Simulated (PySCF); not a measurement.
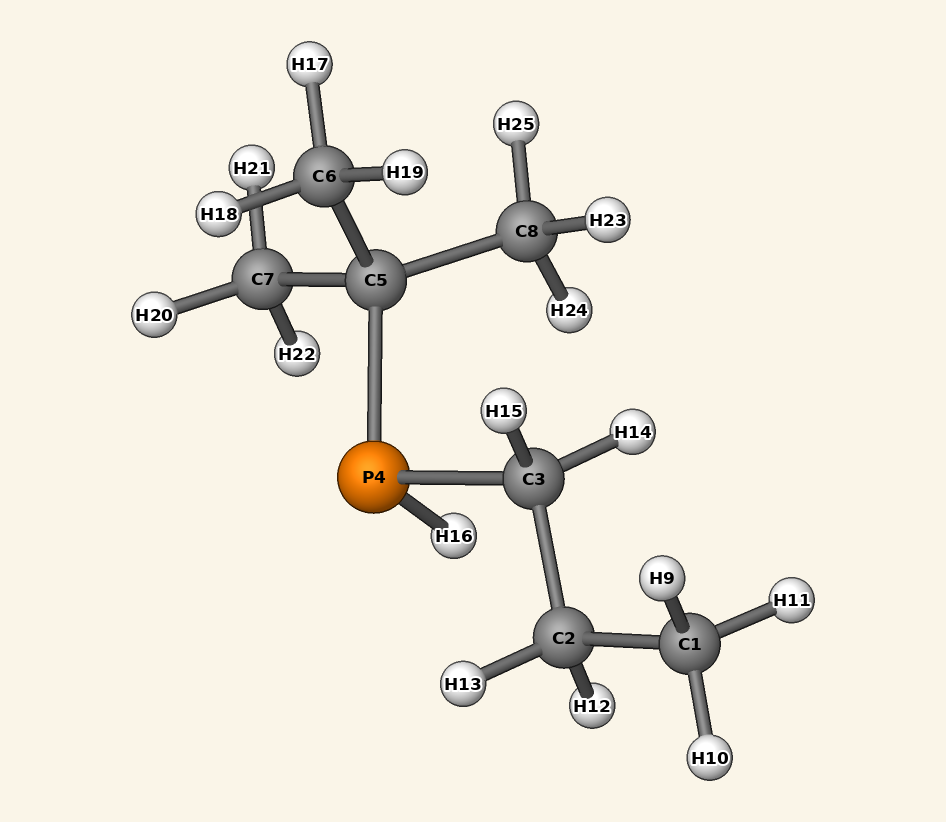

The questions are on isotropic NMR shieldings of the H atoms. Computed geometry: GFN2-xTB optimisation. No frequency run is at hand to confirm it as a minimum. Method: GIAO PBE0/pcSseg-1 NMR shielding, non-relativistic, gas phase (PySCF 2.14.0).

List the isotropic NMR shieldings of the H atoms.

```json
{"atom": "H9", "σ (ppm)": "30.69"}
{"atom": "H10", "σ (ppm)": "30.33"}
{"atom": "H11", "σ (ppm)": "30.66"}
{"atom": "H12", "σ (ppm)": "30.50"}
{"atom": "H13", "σ (ppm)": "30.13"}
{"atom": "H14", "σ (ppm)": "29.74"}
{"atom": "H15", "σ (ppm)": "30.59"}
{"atom": "H16", "σ (ppm)": "28.74"}
{"atom": "H17", "σ (ppm)": "30.74"}
{"atom": "H18", "σ (ppm)": "30.52"}
{"atom": "H19", "σ (ppm)": "30.58"}
{"atom": "H20", "σ (ppm)": "30.36"}
{"atom": "H21", "σ (ppm)": "30.66"}
{"atom": "H22", "σ (ppm)": "30.58"}
{"atom": "H23", "σ (ppm)": "29.96"}
{"atom": "H24", "σ (ppm)": "30.54"}
{"atom": "H25", "σ (ppm)": "30.46"}
```

The geometry is semi-empirical. Around P such bond lengths and angles can be off by a tenth of an ångström or more and by several degrees, and values that hang on the shape move with them.

Cost: the PBE0/pcSseg-1 NMR shielding run behind this (25 atoms in its input) took 80 s of wall time on one thread of Arm Neoverse N1, with a peak memory of 1.1 GiB. The host was shared with other jobs.
